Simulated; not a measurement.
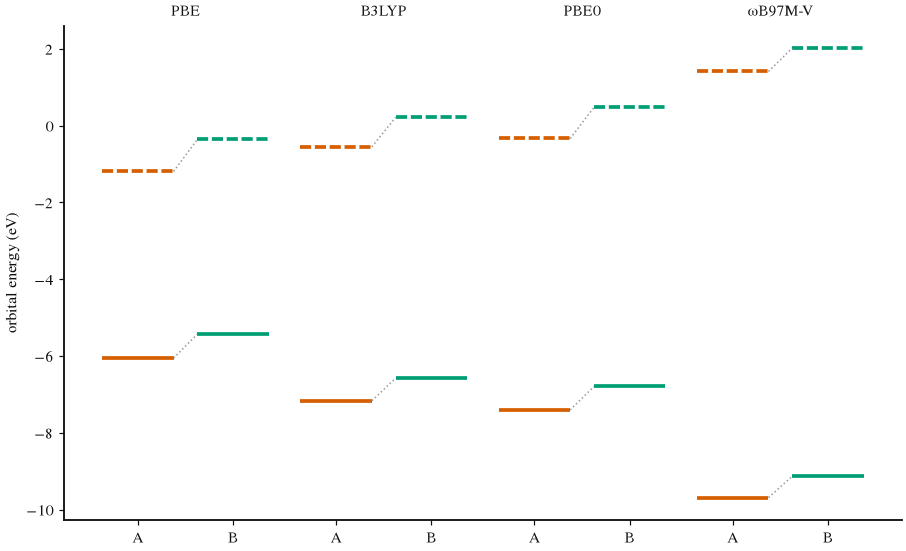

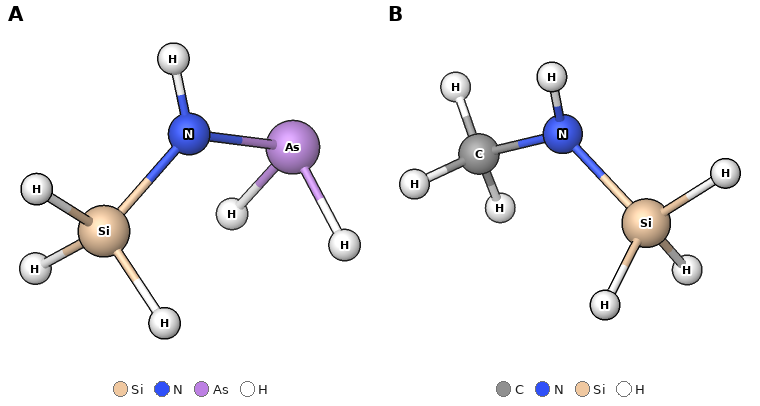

One change: A, SiAsNH₆ (SMILES [SiH3]N[AsH2]), becomes B, CH₇NSi (SMILES CN[SiH3]). AsH₂ on N is replaced by CH₃. HOMO (solid) and LUMO (dashed) computed in def2-TZVPP at PBE0-D4/def2-TZVP geometries, both minima by their frequencies, gas phase. Empty levels above zero depend strongly on the basis.

Question: What does the change do to HOMO and LUMO?

Answer: PBE: the HOMO rises by 0.63 eV, the LUMO rises by 0.83 eV, and the separation goes from 4.86 to 5.07 eV. B3LYP: the HOMO rises by 0.59 eV, the LUMO rises by 0.77 eV, and the separation goes from 6.61 to 6.79 eV. PBE0: the HOMO rises by 0.61 eV, the LUMO rises by 0.81 eV, and the separation goes from 7.07 to 7.27 eV. ωB97M-V: the HOMO rises by 0.56 eV, the LUMO rises by 0.61 eV, and the separation goes from 11.10 to 11.15 eV.

Question: Do the functionals agree on the effect?

Answer: They agree on the direction for both levels; the HOMO shift lies between 0.56 and 0.63 eV and the LUMO shift between 0.61 and 0.83 eV, while the separations themselves differ by up to 6.2 eV between functionals.
